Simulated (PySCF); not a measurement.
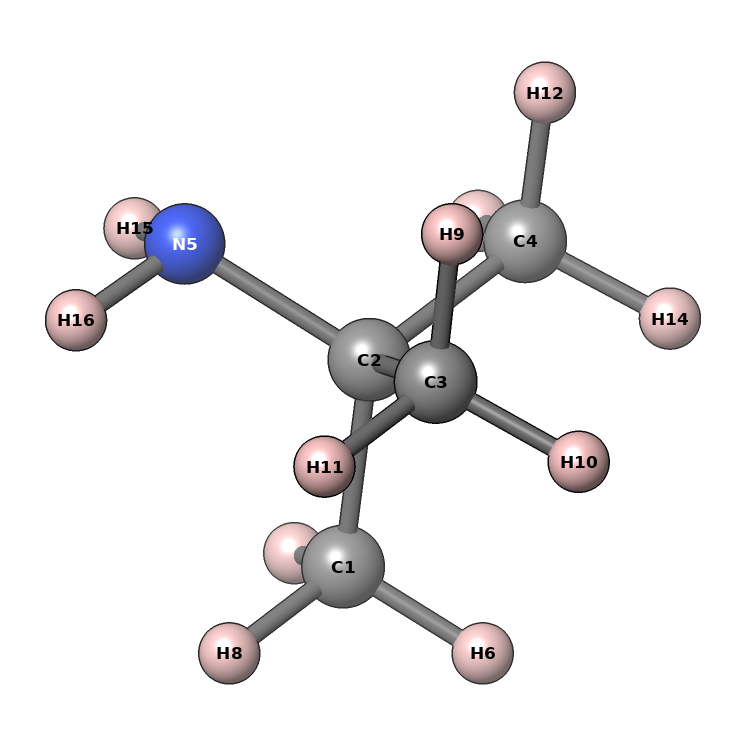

C2 lies behind C3. The molecule seen a little off the C3–C2 bond, C3 in front. Depth is shown by fading: the farther an atom, the more it takes the colour of the background. The computed structure is the end point of a PBE0-D3(BJ)/def2-SVP optimisation. No frequency run is at hand to confirm it as a minimum.

What is the torsion angle H9–C3–C2–N5? The sign is positive where the front bond must turn clockwise to cover the back bond.

−56°, synclinal (gauche). The bonds about C3–C2 are staggered.

Time and hardware: the PBE0-D3(BJ)/def2-SVP geometry optimisation behind this (16 atoms in its input) took 32 s on one thread (processor not recorded).
